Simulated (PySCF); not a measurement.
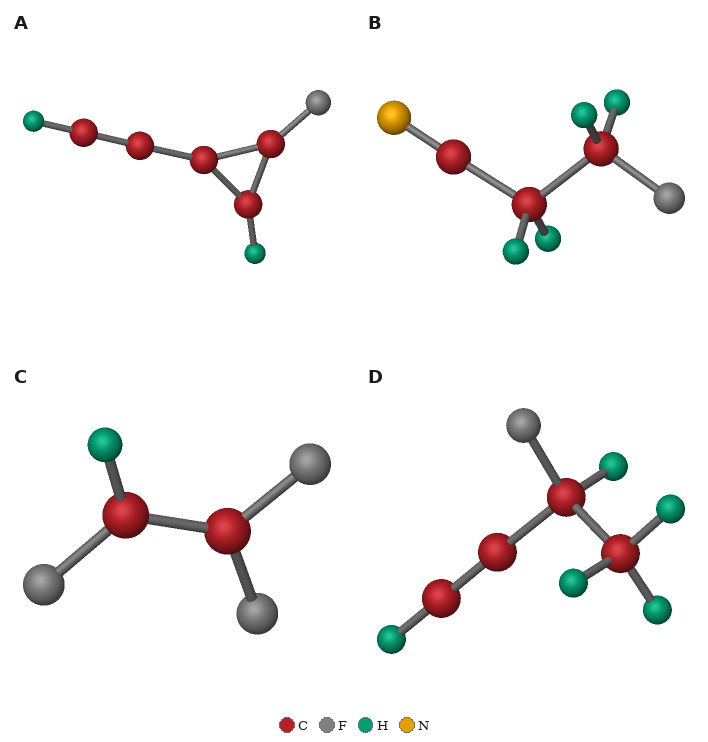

The picture comes from a calculation with PySCF.

Which panel belongs to which SMILES?
(1) C#C[C@H](C)F
(2) C#Cc1[cH+]c1F
(3) FC=C(F)F
(4) N#CCCF

A is (2), B is (4), C is (3), D is (1).

Cost: 4 timed runs behind this (inputs of 6 to 10 atoms) took 7.3 to 32 s of wall time each, on one thread (processor not recorded).
